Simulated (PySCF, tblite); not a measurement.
**C₆H₈AsN: geometry, infrared bands and NMR shifts**

Aim: predict the infrared bands and NMR shifts of C₆H₈AsN (`CC#CC[C@@H]([AsH2])C#N`).

Programs: tblite 0.8.0 and PySCF 2.14.0, with density-fitted response routines of our own. Each step states its level of theory. These are calculated values for one molecule in the gas phase, unless marked as measured. Atoms count from 0, in the outputs and in this text.

## (1) Starting geometry

16 atoms, charge 0, multiplicity 1; geometry from: force field or distance geometry start.

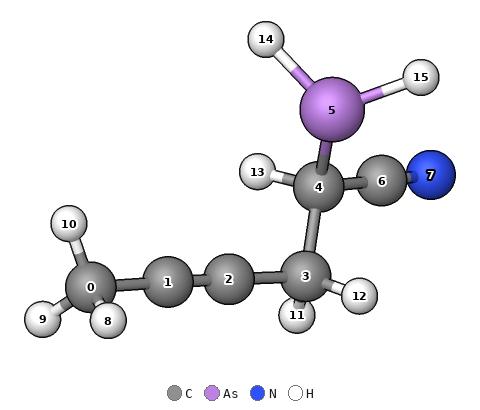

The starting geometry (carbon grey, arsenic purple, nitrogen blue, hydrogen white), atoms numbered; sticks join atoms by distance.

## (2) Geometry optimisation with GFN2-xTB

The job: settings as JSON, then the geometry in Å.

```
{"job": {"kind": "relax", "xc": "GFN2-xTB", "basis": "xTB"}, "charge": 0, "multiplicity": 1}
C      3.233300     0.340600    -0.693900
C      1.842300    -0.166200    -0.552500
C      0.732300    -0.615400    -0.412200
C     -0.636200    -1.148700    -0.292100
C     -1.436500    -0.250900     0.664400
As    -1.567300     1.573000    -0.009800
C     -2.686600    -0.828300     1.064100
N     -3.680200    -1.288200     1.405000
H      3.431400     0.368400    -1.767500
H      3.905100    -0.339500    -0.127300
H      3.305600     1.371000    -0.274400
H     -0.592100    -2.151300     0.183200
H     -1.125100    -1.165300    -1.289700
H     -0.779200    -0.209400     1.574400
H     -1.011200     2.543500     1.075800
H     -2.943100     1.975700    -0.559100
```

The run is started by

```
$ OMP_NUM_THREADS=1 python probes_run.py task.json out
```

One launch serves the whole session: the jobs run in the order shown.

The log of the run:

```text
step      E/eV     max force
  0    -600.21817    3.690
  1    -600.52582    2.816
  2    -600.83460    6.218
  3    -600.86372    6.027
  4    -601.09785    1.324
  5    -601.16256    0.914
  6    -601.24051    3.333
  7    -601.26985    2.732
  8    -601.33571    0.885
  9    -601.35601    0.489
 10    -601.36834    0.421
 11    -601.37641    0.407
 12    -601.38312    0.250
 13    -601.38922    0.276
 14    -601.39762    0.372
 15    -601.40903    0.485
 16    -601.42046    0.364
 17    -601.42876    0.197
 18    -601.43341    0.190
 19    -601.43627    0.145
 20    -601.43939    0.150
 21    -601.44224    0.132
 22    -601.44446    0.130
 23    -601.44614    0.121
 24    -601.44744    0.097
 25    -601.44851    0.077
 26    -601.44949    0.072
 27    -601.45034    0.081
 28    -601.45101    0.068
 29    -601.45150    0.056
 30    -601.45192    0.048
 31    -601.45233    0.060
 32    -601.45275    0.065
 33    -601.45317    0.062
 34    -601.45360    0.056
 35    -601.45407    0.055
 36    -601.45453    0.052
 37    -601.45491    0.048
 38    -601.45526    0.052
 39    -601.45572    0.063
 40    -601.45636    0.071
 41    -601.45712    0.072
 42    -601.45785    0.062
 43    -601.45853    0.061
 44    -601.45929    0.083
 45    -601.46029    0.094
 46    -601.46162    0.081
 47    -601.46334    0.112
 48    -601.46584    0.159
 49    -601.46929    0.254
 50    -601.47265    0.283
 51    -601.47154    0.409
 52    -601.48106    0.438
 53    -601.48401    0.117
 54    -601.48884    0.150
 55    -601.49142    0.190
 56    -601.49409    0.138
 57    -601.49632    0.108
 58    -601.49799    0.111
 59    -601.50002    0.151
 60    -601.50285    0.232
 61    -601.50577    0.296
 62    -601.50990    0.240
 63    -601.51234    0.095
 64    -601.51383    0.091
 65    -601.51474    0.104
 66    -601.51554    0.089
 67    -601.51594    0.053
 68    -601.51615    0.066
 69    -601.51646    0.060
 70    -601.51711    0.067
 71    -601.51764    0.064
 72    -601.51813    0.048
 73    -601.51849    0.038
 74    -601.51869    0.033
 75    -601.51885    0.027
 76    -601.51897    0.029
 77    -601.51908    0.021
 78    -601.51918    0.021
 79    -601.51927    0.024
 80    -601.51934    0.027
 81    -601.51942    0.021
 82    -601.51951    0.021
 83    -601.51961    0.019
 84    -601.51969    0.024
 85    -601.51975    0.017
 86    -601.51980    0.017
 87    -601.51986    0.028
 88    -601.51996    0.045
 89    -601.52006    0.045
 90    -601.52012    0.025
 91    -601.52014    0.010
 92    -601.52016    0.018
 93    -601.52018    0.029
 94    -601.52022    0.032
 95    -601.52026    0.025
 96    -601.52030    0.015
 97    -601.52034    0.029
 98    -601.52041    0.045
 99    -601.52049    0.052
100    -601.52057    0.036
101    -601.52062    0.024
102    -601.52066    0.032
103    -601.52072    0.044
104    -601.52078    0.043
105    -601.52082    0.022
106    -601.52083    0.008
```

Along the way: (not every step is listed)

| step | energy from step 0 (eV) | largest force (eV/Å) |
| --- | --- | --- |
| 0 | 0.0000 | 3.6898 |
| 1 | -0.3076 | 2.8164 |
| 2 | -0.6164 | 6.2184 |
| 3 | -0.6455 | 6.0274 |
| 4 | -0.8797 | 1.3241 |
| 5 | -0.9444 | 0.9139 |
| 6 | -1.0223 | 3.3332 |
| 7 | -1.0517 | 2.7324 |
| 8 | -1.1175 | 0.8852 |
| 17 | -1.2106 | 0.1971 |
| 26 | -1.2313 | 0.0716 |
| 35 | -1.2359 | 0.0551 |
| 44 | -1.2411 | 0.0828 |
| 53 | -1.2658 | 0.1171 |
| 62 | -1.2917 | 0.2398 |
| 71 | -1.2995 | 0.0640 |
| 80 | -1.3012 | 0.0267 |
| 89 | -1.3019 | 0.0453 |
| 98 | -1.3022 | 0.0451 |
| 101 | -1.3025 | 0.0244 |
| 102 | -1.3025 | 0.0319 |
| 103 | -1.3025 | 0.0444 |
| 104 | -1.3026 | 0.0430 |
| 105 | -1.3026 | 0.0216 |
| 106 | -1.3027 | 0.0079 |

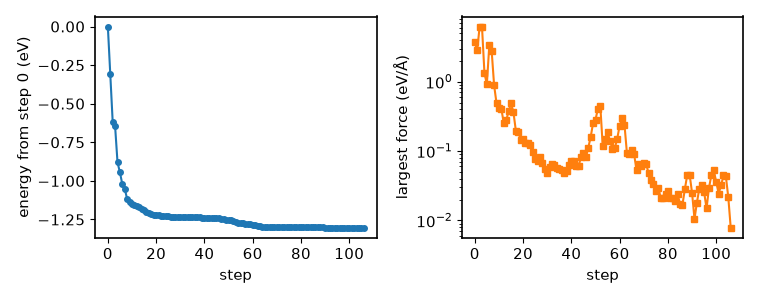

Energy and force, step by step.

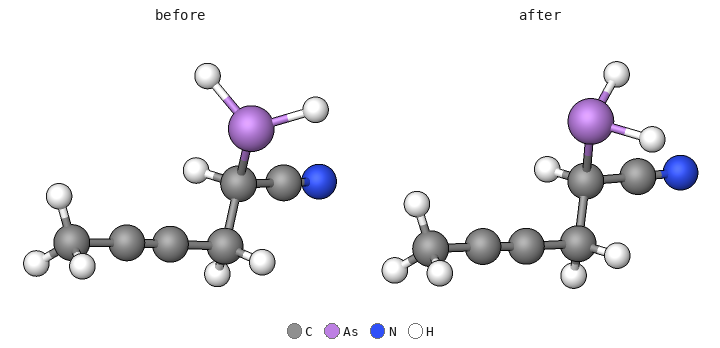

The geometry before (left) and after (right).

Distances of close pairs at the start and the end, largest changes first:

| bond | before (Å) | after (Å) | change (Å) |
| --- | --- | --- | --- |
| C4–As5 | 1.949 | 2.021 | +0.072 |
| As5–H14 | 1.559 | 1.502 | -0.057 |
| C0–C1 | 1.487 | 1.447 | -0.041 |
| As5–H15 | 1.535 | 1.502 | -0.033 |
| C4–H13 | 1.123 | 1.098 | -0.026 |
| C0–H10 | 1.115 | 1.089 | -0.025 |
| C2–C3 | 1.474 | 1.452 | -0.022 |
| C0–H9 | 1.111 | 1.090 | -0.021 |

The end geometry stands in the next job.

## (3) Harmonic vibrations with GFN2-xTB

The job: settings as JSON, then the geometry in Å.

```
{"job": {"kind": "ir", "xc": "GFN2-xTB", "basis": "xTB"}, "charge": 0, "multiplicity": 1}
C      3.231950     0.283887    -0.804552
C      1.878632    -0.182622    -0.595860
C      0.764338    -0.599284    -0.439849
C     -0.588223    -1.070909    -0.204779
C     -1.280706    -0.187093     0.847969
As    -1.271934     1.748114     0.266029
C     -2.633371    -0.594408     1.059961
N     -3.729878    -0.896789     1.196886
H      3.462341     0.294295    -1.869374
H      3.936299    -0.374081    -0.295948
H      3.341819     1.293259    -0.409691
H     -0.561461    -2.112399     0.134409
H     -1.153749    -1.032352    -1.143797
H     -0.734339    -0.243735     1.798260
H     -2.347771     2.140148     1.237502
H     -2.321545     1.542912    -0.788577
```

The log of the run:

```text
mode    cm-1     km/mol
  1       9.9      0.07
  2      36.7      0.74
  3      66.3      0.95
  4     118.2      3.56
  5     131.2      4.63
  6     172.5      3.74
  7     199.4      9.77
  8     244.1      0.22
  9     270.3      1.81
 10     296.1      0.12
 11     407.5      3.75
 12     429.7      2.99
 13     503.7      3.03
 14     553.4     30.62
 15     724.4     30.33
 16     736.4     23.02
 17     801.1      0.60
 18     922.8      6.60
 19     990.6     19.79
 20    1008.1    118.22
 21    1024.7      8.93
 22    1027.2      4.11
 23    1062.6      8.65
 24    1094.5     14.92
 25    1168.9     23.40
 26    1200.7     33.77
 27    1230.2      7.44
 28    1308.8      2.85
 29    1389.9      3.64
 30    1448.9      5.47
 31    1453.4      5.43
 32    1454.2      5.22
 33    1936.7    800.19
 34    1946.3    458.34
 35    2379.7    310.18
 36    2406.3      4.67
 37    2885.9     24.15
 38    2913.4     37.47
 39    2936.6     31.17
 40    3004.6     22.02
 41    3007.6     20.32
 42    3013.6     24.37
```

The strongest bands and the atoms that carry them (share of the mass-weighted mode):

| cm⁻¹ | km/mol | atoms |
| --- | --- | --- |
| 553 | 30.6 | C4 33 %, C6 27 %, H15 10 % |
| 1008 | 118.2 | H14 48 %, H15 48 % |
| 1201 | 33.8 | C2 23 %, C1 22 %, H11 17 %, C0 12 % |
| 1937 | 800.2 | H15 74 %, H14 25 % |
| 1946 | 458.3 | H14 74 %, H15 25 % |
| 2380 | 310.2 | C6 59 %, N7 39 % |
| 2913 | 37.5 | H12 75 %, H11 15 % |
| 2937 | 31.2 | H11 78 %, H12 17 % |

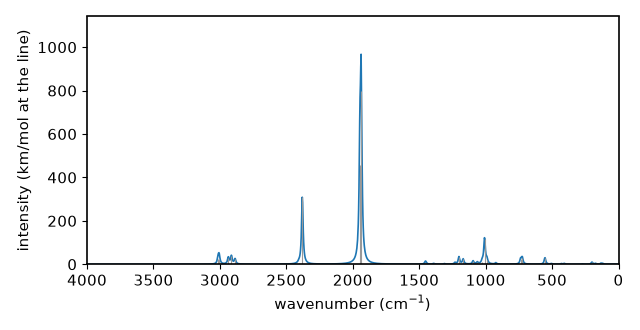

The infrared spectrum from these modes, unscaled. Lines are broadened to a width of 14 cm⁻¹ (Lorentzian).

## (4) Shielding tensors: PBE0/pcSseg-1

Settings changed since step 3:

```diff
@@ -1,2 +1,2 @@
-{"job": {"kind": "ir", "xc": "GFN2-xTB", "basis": "xTB"}, "charge": 0, "multiplicity": 1}
+{"job": {"kind": "nmr", "xc": "PBE0", "basis": "pcSseg-1"}, "charge": 0, "multiplicity": 1}
 C      3.231950     0.283887    -0.804552
```

Method: GIAO PBE0/pcSseg-1 NMR shielding, non-relativistic, gas phase.

The log of the run:

```text
coarse grid: 63312 points
cycle   1  E = -2523.0222058572  dE =  1.975e-01  |g| = 8.302e-01  |ddm| = 4.273e+00
cycle   2  E = -2522.8914670858  dE =  1.307e-01  |g| = 1.041e+00  |ddm| = 1.568e+00
cycle   3  E = -2523.0575596433  dE = -1.661e-01  |g| = 4.396e-01  |ddm| = 1.171e+00
cycle   4  E = -2523.0979122635  dE = -4.035e-02  |g| = 7.278e-02  |ddm| = 3.379e-01
cycle   5  E = -2523.0986417592  dE = -7.295e-04  |g| = 2.697e-02  |ddm| = 8.602e-02
cycle   6  E = -2523.0987969733  dE = -1.552e-04  |g| = 1.038e-02  |ddm| = 2.799e-02
cycle   7  E = -2523.0988214670  dE = -2.449e-05  |g| = 2.123e-03  |ddm| = 1.017e-02
cycle   8  E = -2523.0988224720  dE = -1.005e-06  |g| = 5.609e-04  |ddm| = 2.408e-03
final grid: 134296 points
cycle   9  E = -2523.0987797229  dE =  1.303e-08  |g| = 7.639e-04  |ddm| = 3.439e-03
cycle  10  E = -2523.0987794590  dE =  2.639e-07  |g| = 1.340e-03  |ddm| = 1.691e-03
cycle  11  E = -2523.0987798399  dE = -3.809e-07  |g| = 2.809e-04  |ddm| = 1.083e-03
cycle  12  E = -2523.0987798587  dE = -1.880e-08  |g| = 2.252e-05  |ddm| = 2.523e-04
cycle  13  E = -2523.0987798588  dE = -1.382e-10  |g| = 5.747e-06  |ddm| = 3.376e-05
converged SCF energy = -2523.0987798588

GIAO shielding tensors (ppm)
atom      isotropic    diamagn.    paramagn.     s11        s22        s33       span
  0 C      182.294     253.336     -71.041    174.582    175.045    197.256     22.675
  1 C       96.468     267.398    -170.930     12.917     17.749    258.740    245.823
  2 C      104.235     258.718    -154.483     15.493     23.351    273.861    258.368
  3 C      160.964     252.652     -91.687    146.324    161.334    175.235     28.911
  4 C      166.770     246.610     -79.839    153.531    165.967    180.812     27.282
  5 As    1571.104    2874.401   -1303.297   1336.902   1454.604   1921.807    584.905
  6 C       59.928     259.253    -199.325    -67.930    -52.077    299.790    367.720
  7 N      -36.035     339.851    -375.886   -198.349   -160.501    250.744    449.093
  8 H       29.702      27.702       2.000     24.447     27.766     36.891     12.444
  9 H       29.717      27.516       2.201     24.398     27.734     37.018     12.621
 10 H       29.727      30.263      -0.536     24.251     28.813     36.117     11.866
 11 H       28.704      28.945      -0.241     22.795     28.020     35.295     12.500
 12 H       29.236      30.338      -1.101     25.259     28.322     34.128      8.869
 13 H       29.411      29.658      -0.247     25.758     27.322     35.153      9.395
 14 H       27.880      29.163      -1.284     20.966     24.026     38.647     17.681
 15 H       28.143      29.725      -1.582     21.754     24.487     38.189     16.435
```

Run time: 66 s. Hardware: 1 thread of Arm Neoverse N1, shared host; peak memory 0.83 GiB.

Shifts follow as δ = σ(reference) − σ, with reference shieldings (ppm) from runs at the same level and on the same kind of geometry: 1H TMS 31.72, 13C TMS 186.9, 15N NH3 267.7, 75As AsH3 1989. The references are single molecules in the gas phase, so shifts against H2O, NH3, PH3, H3PO4 or CFCl3 are not on the usual liquid scales and can be off by tens of ppm. Shifts against hydride references such as AlH4− lie on their own scale. Atoms listed in one row are averaged.

| atoms | environment | σ (ppm) | δ (ppm) |
| --- | --- | --- | --- |
| C6 | nitrile carbon | 59.9 | 127.0 |
| C1 | alkyne carbon | 96.5 | 90.5 |
| C2 | alkyne carbon | 104.2 | 82.7 |
| C3 | propargylic sp3 CH2 | 161.0 | 26.0 |
| C4 | sp3 CH bonded to As, α to a nitrile | 166.8 | 20.2 |
| C0 | propargylic methyl carbon | 182.3 | 4.6 |
| H14, H15 | hydrogen on an arsenic bonded to C | 28.01 | 3.71 |
| H11 | hydrogen on a propargylic sp3 CH2 | 28.70 | 3.01 |
| H12 | hydrogen on a propargylic sp3 CH2 | 29.24 | 2.48 |
| H13 | hydrogen on an sp3 CH bonded to As, α to a nitrile | 29.41 | 2.31 |
| H8, H9, H10 | hydrogen on a propargylic methyl carbon | 29.71 | 2.00 |
| As5 | arsenic bonded to C, 2 H | 1571 | 418 |
| N7 | nitrile nitrogen | -36.0 | 303.8 |

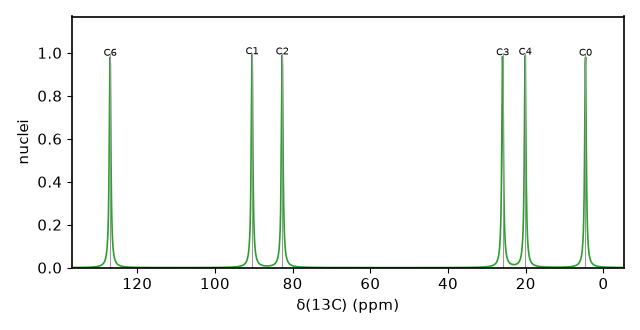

13C lines at the computed shifts, without couplings. Lines are broadened to a width of 0.49 ppm (Lorentzian).

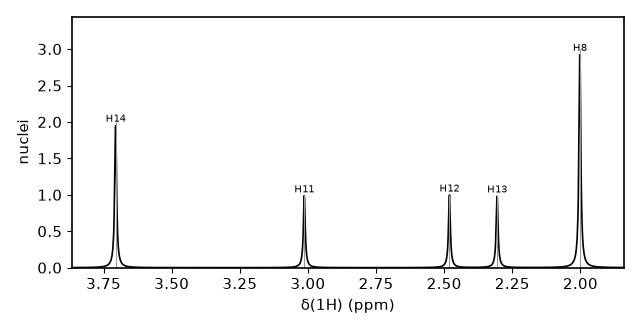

1H lines at the computed shifts, without couplings. Lines are broadened to a width of 0.01 ppm (Lorentzian).

The run also stored atomic charges by several schemes (e):

| atoms | Mulliken | IAO | Hirshfeld | ESP fit |
| --- | --- | --- | --- | --- |
| C0 | -0.19 | -0.44 | -0.10 | -0.50 |
| C1 | -0.29 | -0.04 | -0.05 | 0.08 |
| C2 | -0.08 | -0.09 | -0.07 | -0.22 |
| C3 | -0.07 | -0.26 | -0.05 | -0.21 |
| C4 | -0.48 | -0.30 | -0.05 | 0.02 |
| As5 | 0.08 | 0.25 | 0.17 | -0.11 |
| C6 | 0.16 | 0.13 | 0.07 | 0.21 |
| N7 | -0.24 | -0.26 | -0.24 | -0.43 |

Hirshfeld charges:

C0 -0.10; C1 -0.05; C2 -0.07; C3 -0.05; C4 -0.05; As5 0.17; C6 0.07; N7 -0.24; H8 0.06; H9 0.06; H10 0.06; H11 0.06; H12 0.06; H13 0.06; H14 -0.02; H15 -0.02

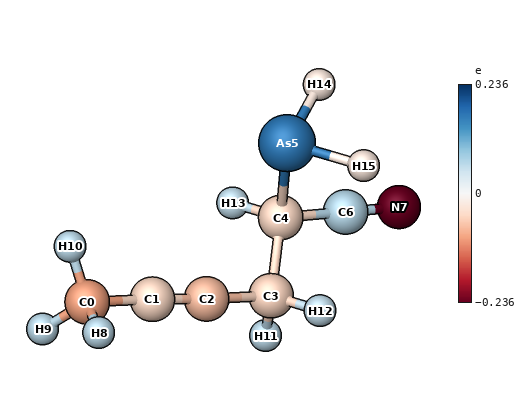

Hirshfeld charges, as colours on the atoms.

Mayer bond orders: C0–C1 1.24, C1–C2 2.54, C2–C3 1.18, C3–C4 0.96, C4–As5 0.92, C4–C6 0.97, C6–N7 3.05.

## (5) What came out

| quantity | value |
| --- | --- |
| strongest single infrared mode (GFN2-xTB) | 1937 cm⁻¹, 800 km/mol |
| zero-point energy (GFN2-xTB) | 71.4 kcal/mol |
| 13C shifts against TMS (PBE0/pcSseg-1) | 127.0, 90.5, 82.7, 26.0, 20.2, 4.6 ppm |
| 1H shifts against TMS (PBE0/pcSseg-1, means over atoms taken as alike) | 3.71, 3.01, 2.48, 2.31, 2.00 ppm |
| 75As shifts against AsH3 (PBE0/pcSseg-1) | 418 ppm |
| 15N shifts against NH3 (PBE0/pcSseg-1) | 303.8 ppm |

The optimisation took 106 steps and gained 1.303 eV; among the close pairs (by a distance rule), C4–As5 changed most, from 1.949 to 2.021 Å. All 42 modes are real, so the xTB geometry is a minimum. The strongest single mode, at 1937 cm⁻¹, moves mainly H15. GFN2-xTB is a fitted tight-binding method: band positions and strengths are rough. Its intensities can rank the bands wrongly. At PBE0/pcSseg-1: Shielding is most anisotropic at As5 (span 585 ppm, paramagnetic term -1303 ppm). Spin-orbit coupling is left out, which matters for shieldings and couplings at and beside the heavy atoms.
